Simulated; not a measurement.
# Ga2BSb3: one candidate of a structure search, part 2 of 3

Where does this trial cell of Ga2BSb3 go when cell and atoms are let free?

DFT PBE, scalar-relativistic, plane waves, PAW.

**3. Coarse relaxation**

input.yaml reads:

```yaml
crystal:
  lattice:
    - [-1.99674726, 1.99674726, 8.47148116]
    - [1.99674726, -1.99674726, 8.47148116]
    - [1.99674726, 1.99674726, -8.47148116]
  atoms:
    - { symbol: Ga, position: [0.66666667, 0.66666667, 0.0] }
    - { symbol: Ga, position: [0.33333333, 0.33333333, 0.0] }
    - { symbol: B, position: [0.0, 0.0, 0.0] }
    - { symbol: Sb, position: [0.75, 0.25, 0.5] }
    - { symbol: Sb, position: [0.41666667, 0.91666667, 0.5] }
    - { symbol: Sb, position: [0.08333333, 0.58333333, 0.5] }
basis:
  ecutwfc: 420
kpoints:
  mp_grid: { grid: [6, 6, 6] }
hamiltonian:
  xc: pbe
scf:
  occupations: { method: gaussian, width: 0.1 }
  lower_state_search: "off"
output:
  forces: true
  stress: true
  eigenvalues: true
relax:
  adjacent_minimum: "off"
  f_tol: 0.04
  max_steps: 70
  cell: { stress_tol: 0.4 }
```

Command:

```sh
> dft run input.yaml --threads 1 --pin off --max-ram 2560MiB --backend cpu --events-out ev --progress --plain --runs-dir out
```

Log:

```text
Warning: RAYON_NUM_THREADS=1 ignored (pool sized by the plan → 1); use --threads N
basis.fft_grid_basis auto: the FFT boxes are laid along the combinations [[1, 0, 1], [0, 1, 1], [0, 0, 1]] of the cell's own vectors, 3.993, 3.993 and 8.930 Å long. The dense box has 27×27×60 points. Along the cell's own vectors, as sized, it would have 60×60×60, 4.94 times as many. Of the 8 symmetry operations that the crystal satisfies within crystal.symmetry.tolerance (time reversal apart; of a slab, those that keep its plane) the dense box along the cell's own vectors carries 8, and the one as laid loses 6 of those. basis.fft_grid_basis: typed keeps the cell's own vectors: state it where this run's energies or levels are differenced outside the engine with another run's, or held beside a run that keeps those vectors.
Engine: dft, aarch64-unknown-linux-gnu
Pseudopotentials: kind: paw
Pseudopotential: Ga, paw, valence charge 13, recommended cutoff 420 eV (normal), Ga.paw
Pseudopotential: B, paw, valence charge 3, recommended cutoff 420 eV (normal), B.paw
Pseudopotential: Sb, paw, valence charge 15, recommended cutoff 420 eV (normal), Sb.paw
Functional definition: PBE
  parameter kappa = 0.804
  parameter beta = 0.06672455060314922
  exchange = pbe_x(kappa = kappa, mu = beta*pi^2/3)
  correlation = pbe_c(beta = beta)
Crystal: 6 atoms, lattice volume = 135.103 Å³
Basis set: ecut = 420 eV, 2625 PW (Γ), FFT grids on a1+a3, a2+a3, a3, exchange–correlation on 54×54×120 points (8 copies of the dense FFT grid, shifted against one another)
Bands: 45, of which v1, the nominal top of the filled ones, is band 37 counted from 1 (36 counted from 0)
Symmetry: 8 space group operations
Space group: I-4m2 (ITA 119), of the structure as read, at distance tolerance 5.1e-5 Å
k-points: 30 of 216 (time reversal used)
Non-local potential: Ga, projectors of the file, l = 0: 2, l = 1: 2, l = 2: 3, l = 3: 1
Non-local potential: B, projectors of the file, l = 0: 2, l = 1: 2, l = 2: 1
Non-local potential: Sb, projectors of the file, l = 0: 2, l = 1: 2, l = 2: 2, l = 3: 2
PAW form: soft (Blöchl's): semilocal exchange-correlation on the pseudo side does not see the compensation charge
PAW one-centre angular grid: Ga, 590 points (default); XC on 64 Gauss nodes
PAW one-centre angular grid: B, 110 points (default); XC on 64 Gauss nodes
PAW one-centre angular grid: Sb, 590 points (default); XC on 64 Gauss nodes
Initial density: superposition of atomic densities (neutral atoms: chi_scale 0, normalization atom), corrected by the library's trained network
Initial wavefunctions: pseudopotential atomic-orbital guess
Functional: x = pbe(κ = 0.804, μ = 0.2195149727645171), c = pbe(β = 0.06672455060314922)
SCF iter   1: F=—  HF=-27173.095494 eV  |F-HF|=—  |Δ(HF+E_count)|=         —  Δρ=1.74e-3  dr2=1.06e-2  ethr=1.77e-3  ⟨swp⟩=7.2  Hψ=5503  notcnv=0
preconditioner: auto → Resta (q_TF=auto, 2.468 Å⁻¹)  ε∞=3.5  [insulator: Δε(μ)=0.436 eV  Ē_g=13.326 eV  σ=0.100 eV  W_gap=1.00  n_scr=42 (ndim 8)  ℏωp=21.2 eV  f_vac=0.027  D(μ)=0.00/eV (n_scr^D=0)  ε∞_Penn≈3.5]
SCF iter   2: F=—  HF=-27173.088233 eV  |F-HF|=—  |Δ(HF+E_count)|=   7.26e-3  Δρ=1.07e-3  dr2=1.80e-3  ethr=1.43e-5  ⟨swp⟩=2.1  Hψ=2643  notcnv=0
SCF iter   3: F=—  HF=-27173.088107 eV  |F-HF|=—  |Δ(HF+E_count)|=   1.25e-4  Δρ=4.95e-4  dr2=6.06e-4  ethr=2.43e-6  ⟨swp⟩=2.6  Hψ=2389  notcnv=0
SCF iter   4: F=—  HF=-27173.088348 eV  |F-HF|=—  |Δ(HF+E_count)|=   2.40e-4  Δρ=2.76e-4  dr2=1.51e-4  ethr=8.19e-7  ⟨swp⟩=2.0  Hψ=1945  notcnv=0
SCF iter   5: F=—  HF=-27173.088389 eV  |F-HF|=—  |Δ(HF+E_count)|=   4.10e-5  Δρ=1.19e-4  dr2=2.34e-5  ethr=2.04e-7  ⟨swp⟩=2.0  Hψ=1943  notcnv=0
SCF iter   6: F=—  HF=-27173.088395 eV  |F-HF|=—  |Δ(HF+E_count)|=   6.39e-6  Δρ=3.26e-5  dr2=2.07e-6  ethr=3.16e-8  ⟨swp⟩=2.5  Hψ=2451  notcnv=0
SCF iter   7: F=—  HF=-27173.088397 eV  |F-HF|=—  |Δ(HF+E_count)|=   2.31e-6  Δρ=7.80e-6  dr2=1.21e-7  ethr=2.80e-9  ⟨swp⟩=2.0  Hψ=1946  notcnv=0
SCF iter   8: F=-27173.088397 eV  HF=-27173.088397 eV  |F-HF|=4.65e-9  |Δ(HF+E_count)|=   1.42e-7  Δρ=3.47e-6  dr2=9.44e-9  ethr=1.35e-10  ⟨swp⟩=10.0  Hψ=5818  notcnv=0
SCF 1 converged in 8 iterations: F = -27173.088397 eV  dr2 = 9.44e-9
relax step   1: F+E_penalty+E_count = -27173.08839747 eV  Δ(F+E_penalty+E_count) = +0.000e0 eV  max|allowed force component| = 3.328e0 eV/Å  Δτ_max = 0.0000 Å  P = +12.629 GPa  Ω = 135.103 Å³  (8 SCF iters, dr2 threshold 1.00e-7 eV, accepted)
Crystal: 6 atoms, lattice volume = 144.053 Å³
Basis set: ecut = 420 eV, 2825 PW (Γ), FFT grids on a1+a3, a2+a3, a3, exchange–correlation on 54×54×120 points (8 copies of the dense FFT grid, shifted against one another)
Initial density: handed on by an earlier stage of this run
Initial wavefunctions: those handed on with the density
iter 1 solved again at ethr=1.00e-4 eV; its pass at ethr=3.10e-3 eV (dr2=7.41e-2 eV) is discarded
SCF iter   1: F=—  HF=-27174.321392 eV  |F-HF|=—  |Δ(HF+E_count)|=         —  Δρ=9.70e-3  dr2=7.67e-2  ethr=1.00e-4  ⟨swp⟩=2.0  Hψ=7099  notcnv=0
preconditioner: auto → Resta (q_TF=auto, 2.442 Å⁻¹)  ε∞=3.5  [insulator: Δε(μ)=0.109 eV  Ē_g=12.938 eV  σ=0.100 eV  W_gap=0.54  n_scr=42 (ndim 8)  ℏωp=20.5 eV  f_vac=0.051  D(μ)=0.11/eV (n_scr^D=0)  ε∞_Penn≈3.5]
SCF iter   2: F=—  HF=-27174.317425 eV  |F-HF|=—  |Δ(HF+E_count)|=   3.97e-3  Δρ=5.32e-3  dr2=2.70e-2  ethr=1.00e-4  ⟨swp⟩=1.0  Hψ=1350  notcnv=0
preconditioner: auto → Kerker (q_TF=auto, 2.442 Å⁻¹)  [metal: Δε(μ)=0.099 eV  Ē_g=12.923 eV  σ=0.100 eV  W_gap=0.50  n_scr=42 (ndim 8)  ℏωp=20.5 eV  f_vac=0.047  D(μ)=0.12/eV (n_scr^D=0)]
SCF iter   3: F=—  HF=-27174.319060 eV  |F-HF|=—  |Δ(HF+E_count)|=   1.64e-3  Δρ=8.40e-4  dr2=1.38e-3  ethr=3.65e-5  ⟨swp⟩=2.0  Hψ=2004  notcnv=0
SCF iter   4: F=—  HF=-27174.318457 eV  |F-HF|=—  |Δ(HF+E_count)|=   6.03e-4  Δρ=5.41e-4  dr2=6.97e-4  ethr=1.87e-6  ⟨swp⟩=2.0  Hψ=1971  notcnv=0
SCF iter   5: F=—  HF=-27174.318748 eV  |F-HF|=—  |Δ(HF+E_count)|=   2.91e-4  Δρ=1.93e-4  dr2=1.97e-4  ethr=9.42e-7  ⟨swp⟩=2.0  Hψ=1626  notcnv=0
SCF iter   6: F=—  HF=-27174.318813 eV  |F-HF|=—  |Δ(HF+E_count)|=   6.52e-5  Δρ=7.43e-5  dr2=3.99e-5  ethr=2.66e-7  ⟨swp⟩=2.0  Hψ=1711  notcnv=0
SCF iter   7: F=—  HF=-27174.318818 eV  |F-HF|=—  |Δ(HF+E_count)|=   5.10e-6  Δρ=2.98e-5  dr2=5.72e-6  ethr=5.39e-8  ⟨swp⟩=2.0  Hψ=2010  notcnv=0
SCF iter   8: F=—  HF=-27174.318817 eV  |F-HF|=—  |Δ(HF+E_count)|=   9.26e-7  Δρ=1.45e-5  dr2=1.45e-6  ethr=7.74e-9  ⟨swp⟩=2.0  Hψ=2009  notcnv=0
SCF iter   9: F=-27174.318817 eV  HF=-27174.318817 eV  |F-HF|=3.17e-9  |Δ(HF+E_count)|=   4.50e-9  Δρ=6.25e-6  dr2=1.44e-7  ethr=8.11e-10  ⟨swp⟩=6.8  Hψ=5397  notcnv=0
SCF 2 converged in 9 iterations: F = -27174.318817 eV  dr2 = 1.44e-7
relax step   2: F+E_penalty+E_count = -27174.31881713 eV  Δ(F+E_penalty+E_count) = -1.230e0 eV  max|allowed force component| = 4.632e-1 eV/Å  Δτ_max = 0.1949 Å  P = +4.806 GPa  Ω = 144.053 Å³  energy of the carried Pulay correction = -3.054e-3 eV  (9 SCF iters, dr2 threshold 6.00e-7 eV, accepted)
Crystal: 6 atoms, lattice volume = 150.593 Å³
Basis set: ecut = 420 eV, 2947 PW (Γ), FFT grids on a1+a3, a2+a3, a3, exchange–correlation on 54×54×120 points (8 copies of the dense FFT grid, shifted against one another)
iter 1 solved again at ethr=2.56e-5 eV; its pass at ethr=3.10e-3 eV (dr2=1.90e-2 eV) is discarded
SCF iter   1: F=—  HF=-27174.487624 eV  |F-HF|=—  |Δ(HF+E_count)|=         —  Δρ=4.27e-3  dr2=1.94e-2  ethr=2.56e-5  ⟨swp⟩=2.0  Hψ=7926  notcnv=0
preconditioner: auto → Resta (q_TF=auto, 2.424 Å⁻¹)  ε∞=3.5  [insulator: Δε(μ)=0.136 eV  Ē_g=12.696 eV  σ=0.100 eV  W_gap=0.51  n_scr=42 (ndim 8)  ℏωp=20.1 eV  f_vac=0.053  D(μ)=0.23/eV (n_scr^D=0)  ε∞_Penn≈3.5]
SCF iter   2: F=—  HF=-27174.486467 eV  |F-HF|=—  |Δ(HF+E_count)|=   1.16e-3  Δρ=2.31e-3  dr2=5.56e-3  ethr=2.56e-5  ⟨swp⟩=1.7  Hψ=1384  notcnv=0
SCF iter   3: F=—  HF=-27174.487209 eV  |F-HF|=—  |Δ(HF+E_count)|=   7.42e-4  Δρ=3.95e-4  dr2=4.02e-4  ethr=7.52e-6  ⟨swp⟩=2.0  Hψ=1560  notcnv=0
SCF iter   4: F=—  HF=-27174.487356 eV  |F-HF|=—  |Δ(HF+E_count)|=   1.46e-4  Δρ=1.72e-4  dr2=8.53e-5  ethr=5.43e-7  ⟨swp⟩=2.0  Hψ=2009  notcnv=0
SCF iter   5: F=—  HF=-27174.487382 eV  |F-HF|=—  |Δ(HF+E_count)|=   2.61e-5  Δρ=7.49e-5  dr2=1.30e-5  ethr=1.15e-7  ⟨swp⟩=2.0  Hψ=2011  notcnv=0
SCF iter   6: F=—  HF=-27174.487390 eV  |F-HF|=—  |Δ(HF+E_count)|=   8.16e-6  Δρ=2.71e-5  dr2=1.76e-6  ethr=1.76e-8  ⟨swp⟩=2.0  Hψ=2012  notcnv=0
SCF iter   7: F=-27174.487392 eV  HF=-27174.487392 eV  |F-HF|=1.27e-7  |Δ(HF+E_count)|=   1.62e-6  Δρ=1.29e-5  dr2=2.36e-7  ethr=8.11e-10  ⟨swp⟩=7.5  Hψ=6586  notcnv=0
SCF 3 converged in 7 iterations: F = -27174.487392 eV  dr2 = 2.36e-7
relax step   3: F+E_penalty+E_count = -27174.48739166 eV  Δ(F+E_penalty+E_count) = -1.686e-1 eV  max|allowed force component| = 1.787e-1 eV/Å  Δτ_max = 0.0512 Å  P = +1.431 GPa  Ω = 150.593 Å³  energy of the carried Pulay correction = -5.165e-3 eV  (7 SCF iters, dr2 threshold 6.00e-7 eV, accepted)
Crystal: 6 atoms, lattice volume = 153.678 Å³
Basis set: ecut = 420 eV, 3009 PW (Γ), FFT grids on a1+a3, a2+a3, a3, exchange–correlation on 54×54×120 points (8 copies of the dense FFT grid, shifted against one another)
iter 1 solved again at ethr=8.08e-6 eV; its pass at ethr=3.10e-3 eV (dr2=5.98e-3 eV) is discarded
SCF iter   1: F=—  HF=-27174.514223 eV  |F-HF|=—  |Δ(HF+E_count)|=         —  Δρ=1.70e-3  dr2=6.09e-3  ethr=8.08e-6  ⟨swp⟩=1.7  Hψ=7586  notcnv=0
preconditioner: auto → Resta (q_TF=auto, 2.415 Å⁻¹)  ε∞=3.5  [insulator: Δε(μ)=0.174 eV  Ē_g=12.619 eV  σ=0.100 eV  W_gap=0.56  n_scr=42 (ndim 8)  ℏωp=19.9 eV  f_vac=0.052  D(μ)=0.23/eV (n_scr^D=0)  ε∞_Penn≈3.5]
SCF iter   2: F=—  HF=-27174.513073 eV  |F-HF|=—  |Δ(HF+E_count)|=   1.15e-3  Δρ=7.25e-4  dr2=8.42e-4  ethr=8.08e-6  ⟨swp⟩=2.0  Hψ=1588  notcnv=0
SCF iter   3: F=—  HF=-27174.513114 eV  |F-HF|=—  |Δ(HF+E_count)|=   4.11e-5  Δρ=2.77e-4  dr2=1.49e-4  ethr=1.14e-6  ⟨swp⟩=2.1  Hψ=1610  notcnv=0
SCF iter   4: F=—  HF=-27174.513155 eV  |F-HF|=—  |Δ(HF+E_count)|=   4.06e-5  Δρ=8.00e-5  dr2=2.58e-5  ethr=2.02e-7  ⟨swp⟩=2.0  Hψ=1684  notcnv=0
SCF iter   5: F=—  HF=-27174.513164 eV  |F-HF|=—  |Δ(HF+E_count)|=   9.17e-6  Δρ=2.65e-5  dr2=1.28e-6  ethr=3.49e-8  ⟨swp⟩=2.0  Hψ=1695  notcnv=0
SCF iter   6: F=-27174.513166 eV  HF=-27174.513166 eV  |F-HF|=1.88e-8  |Δ(HF+E_count)|=   2.23e-6  Δρ=1.06e-5  dr2=1.39e-7  ethr=8.11e-10  ⟨swp⟩=7.4  Hψ=6580  notcnv=0
SCF 4 converged in 6 iterations: F = -27174.513166 eV  dr2 = 1.39e-7
relax step   4: F+E_penalty+E_count = -27174.51316623 eV  Δ(F+E_penalty+E_count) = -2.577e-2 eV  max|allowed force component| = 2.471e-2 eV/Å  Δτ_max = 0.0116 Å  P = +0.230 GPa  Ω = 153.678 Å³  energy of the carried Pulay correction = -6.127e-3 eV  (6 SCF iters, dr2 threshold 6.00e-7 eV, accepted)
Basis set: ecut = 420 eV, 3009 PW (Γ), FFT grids on a1+a3, a2+a3, a3, exchange–correlation on 60×60×128 points (8 copies of the dense FFT grid, shifted against one another)
Initial wavefunctions: pseudopotential atomic-orbital guess (no wavefunctions were taken with the density)
iter 1 solved again at ethr=6.05e-7 eV; its pass at ethr=3.10e-3 eV (dr2=4.48e-4 eV) is discarded
SCF iter   1: F=—  HF=-27174.500716 eV  |F-HF|=—  |Δ(HF+E_count)|=         —  Δρ=8.61e-4  dr2=3.89e-5  ethr=6.05e-7  ⟨swp⟩=3.0  Hψ=8437  notcnv=0
preconditioner: auto → Resta (q_TF=auto, 2.415 Å⁻¹)  ε∞=3.5  [insulator: Δε(μ)=0.176 eV  Ē_g=12.623 eV  σ=0.100 eV  W_gap=0.58  n_scr=42 (ndim 8)  ℏωp=19.9 eV  f_vac=0.049  D(μ)=0.24/eV (n_scr^D=0)  ε∞_Penn≈3.5]
SCF iter   2: F=—  HF=-27174.515015 eV  |F-HF|=—  |Δ(HF+E_count)|=   1.43e-2  Δρ=4.36e-4  dr2=9.10e-6  ethr=5.26e-8  ⟨swp⟩=2.1  Hψ=1727  notcnv=0
SCF iter   3: F=—  HF=-27174.519560 eV  |F-HF|=—  |Δ(HF+E_count)|=   4.55e-3  Δρ=1.15e-4  dr2=1.33e-6  ethr=1.23e-8  ⟨swp⟩=2.0  Hψ=1714  notcnv=0
SCF iter   4: F=—  HF=-27174.519891 eV  |F-HF|=—  |Δ(HF+E_count)|=   3.31e-4  Δρ=1.30e-5  dr2=2.25e-7  ethr=1.80e-9  ⟨swp⟩=2.0  Hψ=2013  notcnv=0
SCF iter   5: F=—  HF=-27174.519893 eV  |F-HF|=—  |Δ(HF+E_count)|=   2.42e-6  Δρ=4.78e-6  dr2=5.95e-8  ethr=3.03e-10  ⟨swp⟩=2.0  Hψ=2003  notcnv=0
SCF iter   6: F=—  HF=-27174.519893 eV  |F-HF|=—  |Δ(HF+E_count)|=   6.81e-8  Δρ=2.06e-6  dr2=1.49e-8  ethr=8.04e-11  ⟨swp⟩=2.0  Hψ=1978  notcnv=0
SCF iter   7: F=-27174.519893 eV  HF=-27174.519893 eV  |F-HF|=1.37e-9  |Δ(HF+E_count)|=   2.20e-8  Δρ=5.24e-7  dr2=8.50e-10  ethr=5.19e-12  ⟨swp⟩=5.5  Hψ=4704  notcnv=0
SCF 5 converged in 7 iterations: F = -27174.519893 eV  dr2 = 8.50e-10
relax step   5: F+E_penalty+E_count = -27174.51989332 eV  Δ(F+E_penalty+E_count) = -6.727e-3 eV  max|allowed force component| = 2.476e-2 eV/Å  Δτ_max = 0.0000 Å  P = +0.248 GPa  Ω = 153.678 Å³  stress off target by 2.54e-1 GPa  SCF on the basis re-selected at this cell (its energy is not comparable with the rows above)  (7 SCF iters)
basis re-selected at this cell: Δ(F+E_penalty+E_count) = -6.727e-3 eV, ΔP = +0.017 GPa vs the last step (what re-selecting the basis moved, of the pressure what is left beyond the Pulay correction that the steps carried, after the strain that the cell walked since its last selection, with what the two solves' SCF thresholds leave and, on support functions, any second-order correction that the steps lacked; it is no measure of the basis error at this ecutwfc). The dense FFT grid was sized anew with the basis: this SCF ran on 30×30×64 points, the steps before it on 27×27×60, so part of this shift can come from that change (see relax.cell in the input reference). This SCF's stress stands 2.54e-1 GPa from its target on what of the cell is left free (relax.cell.stress_tol is 4.00e-1 GPa) and its largest allowed force component is 2.48e-2 eV/Å (relax.f_tol is 4.00e-2 eV/Å): within both
SCF converged after 7 iterations
Free energy (F): -27174.519893 eV
Harris-Foulkes:  -27174.519893 eV  (|F-HF|=1.37e-9)
Internal energy: -27174.518675 eV  (E = F + TS)
E sigma→0 (E₀):  -27174.519284 eV
Entropy (-TS):   -0.001218 eV (-0.203 meV/atom)
Fermi energy:    8.366968 eV
--- Per-component energies (eV) ---
  E_band       = -684.728948
  E_kinetic    = 895.799254
  E_local      = -9538.032083  (includes V_loc(G=0)·N_el)
  E_nonlocal   = 1949.945567
  E_hartree    = 4380.499537
  E_xc         = -583.169829
  E_vxc        = -439.771683  (∫ρ·V_xc dr)
  E_paw        = -17785.025955  (= ΣΔE_a)
  E_vpaw       = -2313.669961  (= ΣTr[D̂ρ^β])
  E_aug_tail   = -0.000235  (compensation charges beyond the density's cutoff)
  E_ewald      = -6494.534931
  E_smearing   = -0.001218  (= −TS)
  E_closure    = -0.000000  (closes the sum)
  Σ components = -27174.519893   (vs F -27174.519893, Δ=0.00e0)
--- Forces (eV/Å), atoms counted from 1 ---
  atom   1  Ga     0.00000000     0.00000000    -0.02476068
  atom   2  Ga     0.00000000     0.00000000     0.02476068
  atom   3  B      0.00000000     0.00000000     0.00000000
  atom   4  Sb    -0.00000000     0.00000000     0.00000000
  atom   5  Sb    -0.00000000     0.00000000    -0.02471594
  atom   6  Sb    -0.00000000     0.00000000     0.02471594
  max |Σ_I F_I| component: 2.08e-17 eV/Å
--- Stress (GPa, compression-positive) ---
        0.244452       0.000000      -0.000000
        0.000000       0.244452       0.000000
       -0.000000       0.000000       0.253669
  P = ⅓ Tr σ = 0.2475 GPa (2.475 kbar)
--- Band table (eV; the first three rows and the last of 30) ---
  k-point 0: bands = ["-20.8365", "-20.8365", "-20.8256", "-20.8244", "-20.8209", "-20.8209", "-20.8183", "-20.8167", "-20.8009", "-20.7932", "-20.5831", "-20.5831", "-20.5803", "-20.5685", "-20.5543", "-6.8313", "-6.8103", "-6.7833", "-6.7833", "-6.7669", "-6.7669", "-6.7423", "-6.7421", "-6.7416", "-6.7405", "-3.8135", "-2.3099", "-1.9660", "2.7334", "2.7797", "5.1448", "5.1448", "6.4192", "6.4192", "8.0812", "8.1994", "8.3832", "8.3832", "8.8057", "9.2665", "10.3611", "10.5539", "10.8421", "10.8421", "11.2031"]
  k-point 1: bands = ["-20.8377", "-20.8341", "-20.8263", "-20.8235", "-20.8206", "-20.8201", "-20.8175", "-20.8140", "-20.8002", "-20.7946", "-20.5837", "-20.5836", "-20.5772", "-20.5674", "-20.5552", "-6.8287", "-6.8035", "-6.7928", "-6.7809", "-6.7726", "-6.7717", "-6.7451", "-6.7447", "-6.7392", "-6.7388", "-3.3985", "-1.9956", "-1.7171", "2.2739", "2.2844", "4.5588", "4.7245", "5.6627", "5.9816", "6.1006", "7.0241", "7.3079", "9.8358", "10.0778", "10.2971", "10.9519", "11.5482", "12.0975", "12.1162", "12.5209"]
  k-point 2: bands = ["-20.8403", "-20.8338", "-20.8297", "-20.8200", "-20.8181", "-20.8179", "-20.8112", "-20.8094", "-20.8000", "-20.7980", "-20.5847", "-20.5847", "-20.5709", "-20.5651", "-20.5571", "-6.8386", "-6.8024", "-6.7977", "-6.7787", "-6.7695", "-6.7691", "-6.7523", "-6.7517", "-6.7359", "-6.7354", "-2.2287", "-1.2476", "-1.2366", "1.3316", "1.7100", "2.8668", "4.1020", "4.1216", "5.7341", "5.7967", "5.9333", "6.3212", "8.9988", "9.5799", "9.7744", "10.4597", "12.7904", "13.0552", "13.6697", "13.7279"]
  k-point 29: bands = ["-20.8364", "-20.8364", "-20.8256", "-20.8244", "-20.8209", "-20.8209", "-20.8183", "-20.8166", "-20.8009", "-20.7932", "-20.5831", "-20.5831", "-20.5803", "-20.5685", "-20.5543", "-6.8301", "-6.8121", "-6.7836", "-6.7836", "-6.7666", "-6.7666", "-6.7429", "-6.7421", "-6.7416", "-6.7394", "-3.6180", "-3.0743", "-0.9739", "1.0551", "5.0580", "5.0580", "5.3991", "5.4877", "6.9489", "6.9489", "7.5933", "7.5933", "8.7453", "8.8587", "10.0950", "10.2346", "11.0455", "11.2156", "12.0066", "12.0066"]
--- Relaxed structure (4 steps of the walk, 4 accepted, 1 SCFs on fresh bases) ---
  F+E_penalty+E_count = -27174.51989332 eV   max|allowed force component| = 2.476e-2 eV/Å   (the final SCF, on the basis selected at the relaxed cell)
  cell:  # Å, volume = 153.6779 Å³
    - [-2.0699955636737304, 2.0699955636737304, 8.966285482745414]
    - [2.0699955636737304, -2.0699955636737304, 8.966285482745414]
    - [2.0699955636737304, 2.0699955636737304, -8.966285482745414]
  atoms:
    - { symbol: Ga, position: [0.6599999824702503, 0.6599999824702503, 1.6954788512630093e-33] }
    - { symbol: Ga, position: [0.34000001752974973, 0.34000001752974973, -2.7630583476447457e-33] }
    - { symbol: B, position: [4.394069217131918e-19, 4.394069217131911e-19, -4.0188902533480775e-34] }
    - { symbol: Sb, position: [0.7499999999999999, 0.25000000000000006, 0.49999999999999994] }
    - { symbol: Sb, position: [0.4310776813163472, 0.931077681316347, 0.49999999999999994] }
    - { symbol: Sb, position: [0.06892231868365281, 0.5689223186836527, 0.49999999999999994] }
```

It took 95 s on 1 thread of Arm Neoverse V2, shared host; peak memory 0.46 GiB.

Relaxation path:

```
step  E - E(step 1) (eV/cell)  largest force component (eV/Å)  pressure (GPa)  volume (Å³)
   1                   0.0000                          3.3285           12.63       135.10
   2                  -1.2304                          0.4632            4.81       144.05
   3                  -1.3990                          0.1787            1.43       150.59
   4                  -1.4248                          0.0247            0.23       153.68
   5                  -1.4315                          0.0248            0.25       153.68
```

Step 1 is the start. Step 5 repeats the geometry before it on a plane-wave basis chosen anew for that cell, so its energy need not be comparable with the rows above.

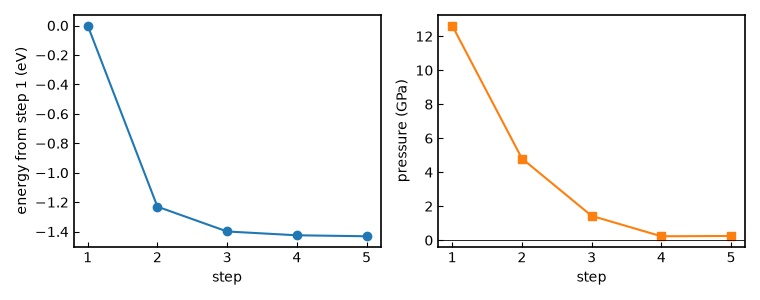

Energy and pressure along the relaxation.

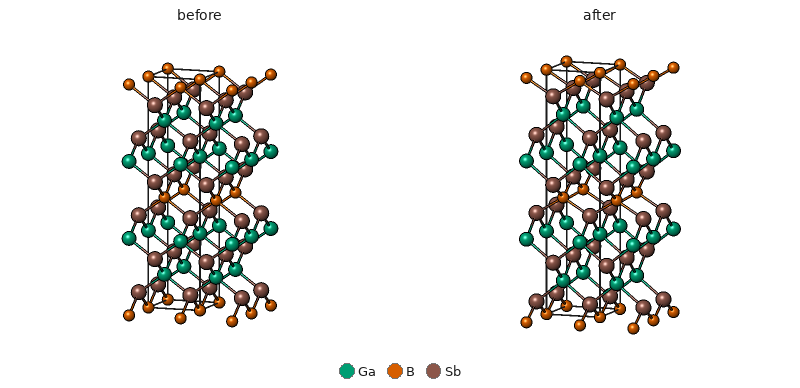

Before and after, at one scale.

Lengths and angles in the start's conventional setting:

|  | before | after | change |
| --- | --- | --- | --- |
| a (Å) | 3.993 | 4.140 | +3.7 % |
| b (Å) | 3.993 | 4.140 | +3.7 % |
| c (Å) | 16.943 | 17.933 | +5.8 % |
| volume (Å³/atom) | 22.52 | 25.61 | +13.7 % |
| shortest distance (Å) | 2.446 | 2.411 | -1.4 % |
| space group (0.01 Å) | I-4m2 | I-4m2 | same |

Forces and stress were held to the start's 8 operations: a distortion of lower symmetry was not tested.

(Continued in part 3 of 3.)
